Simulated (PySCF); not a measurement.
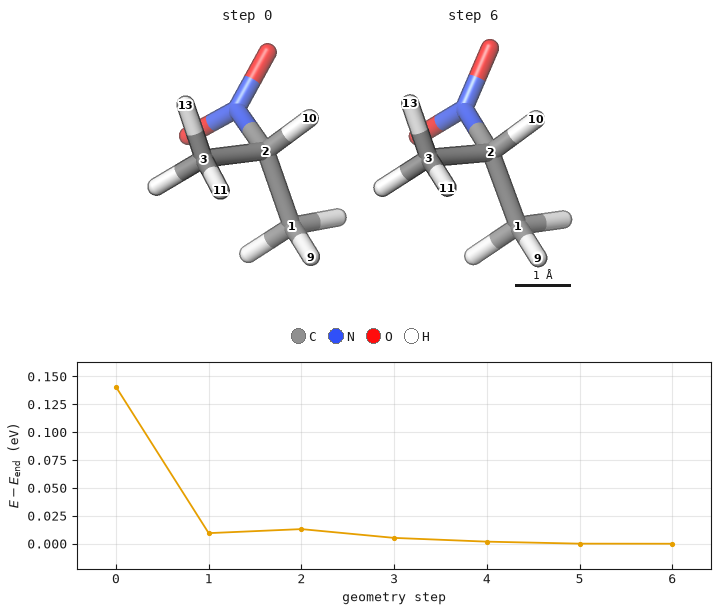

First and last geometry of a relaxation of C$_{3}$H$_{7}$NO$_{2}$, with the history of the run. A stick model, seen from a free direction.

The start comes from GFN2-xTB. Its atoms were then displaced at random by about 0.01 Å.

The calculation used PBE0-D3(BJ)/def2-SVP geometry optimisation, gas phase in PySCF. 

Read the history and describe the run.

It converged. After 6 geometry steps the energy has fallen by 0.141 eV. The atom that moves furthest after the best rigid fit is an O atom (0.13 Å). By element the largest moves are O 0.13 Å, H 0.08 Å, N 0.04 Å, C 0.03 Å. Among the contacts that change: C–H 1.050 → 1.099 Å, C–N 1.484 → 1.512 Å, C–H 1.074 → 1.099 Å, C–C 1.530 → 1.515 Å. Among the angles between lasting bonds that change: C–C–H 108.0° → 111.4°, C–C–C 110.7° → 113.6°, N–C–H 106.3° → 103.6°.

Run time: the PBE0-D3(BJ)/def2-SVP geometry optimisation behind this (13 atoms in its input) took 36 s of wall time on one thread of Arm Neoverse V1, with a peak memory of 0.51 GiB. The host was shared, so the time is rough.
